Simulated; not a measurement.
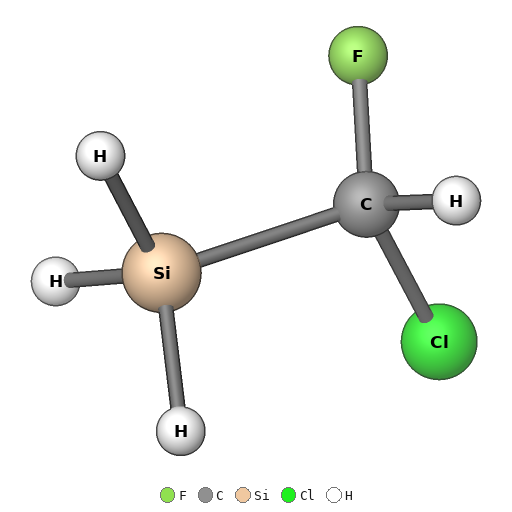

Starting geometry of the run.

The calculation was set up as follows.

```yaml
crystal:
  periodic: [false, false, false]
  atoms:
    - {symbol: F, position_ang: [-1.528584, 1.142258, 0.105507]}
    - {symbol: C, position_ang: [-0.444539, 0.616034, -0.544688]}
    - {symbol: Si, position_ang: [0.550183, -0.528345, 0.612794]}
    - {symbol: Cl, position_ang: [-1.003401, -0.329099, -1.947587]}
    - {symbol: H, position_ang: [0.133401, 1.446370, -0.956159]}
    - {symbol: H, position_ang: [0.988580, 0.260604, 1.792120]}
    - {symbol: H, position_ang: [1.727909, -1.020387, -0.141208]}
    - {symbol: H, position_ang: [-0.331349, -1.644735, 1.023422]}
basis:
  gaussian: {orbitals: def2-SVP}
hamiltonian: {xc: {name: r2SCAN}}
md: {timestep: 0.5 fs, n_steps: 20, ensemble: nvt_langevin, temperature: 1500, initial_velocities: maxwell_boltzmann, friction: 0.01, seed: 371}
```

Command:

```sh
dft run in.yaml --threads 2 --pin off --events-out ev --progress --plain --max-ram 4352MiB
```

Output (its end):

```
mean field -24205.17030701 eV, -889.5236019287 hartree, gradient 2.5e-5 eV, S^2 0.000000; 1 other end points of the search recorded, 0 dependent functions left out
the calculation of the forces begins
reference -24205.17031490 eV, -889.5236022189 hartree; 25, 25 occupied and 59, 59 virtual orbitals, 929 factors
md step    20: t =    10.00 fs  T =   969.4 K  F+E_penalty+E_count = -24205.17030701 eV  E_kin = 1.002471 eV  (27 SCF iters)
Total energy: -24205.17031490 eV, -889.5236022189 hartree
Atom 0 at    -1.570253     1.235002     0.067870 Å, force     0.497743    -0.345634     0.041976 eV/Å
Atom 1 at    -0.447434     0.647073    -0.403451 Å, force    -1.793313    -0.318902    -2.212269 eV/Å
Atom 2 at     0.468278    -0.567452     0.657800 Å, force    -1.738637     0.019553     3.944466 eV/Å
Atom 3 at    -0.917910    -0.351015    -2.061869 Å, force     0.131463     0.422650     1.086421 eV/Å
Atom 4 at     0.170202     1.389811    -0.920091 Å, force     0.343451     0.239356     0.357486 eV/Å
Atom 5 at     0.880651     0.436698     1.751002 Å, force     0.042564    -0.527636    -0.302336 eV/Å
Atom 6 at     1.610222    -0.851977    -0.084487 Å, force     1.639911    -0.923376    -1.086455 eV/Å
Atom 7 at    -0.295704    -1.735467     1.593669 Å, force     0.876818     1.433988    -1.829289 eV/Å
Dipole moment:     0.347590     0.010174     0.228037 e Å
```

Self-consistency was reached.

Timing: the run behind this (8 atoms in its input) took 41 s of wall time on 2 threads of AMD EPYC 7B13. The host was shared, so the time is rough. The program was a development build.
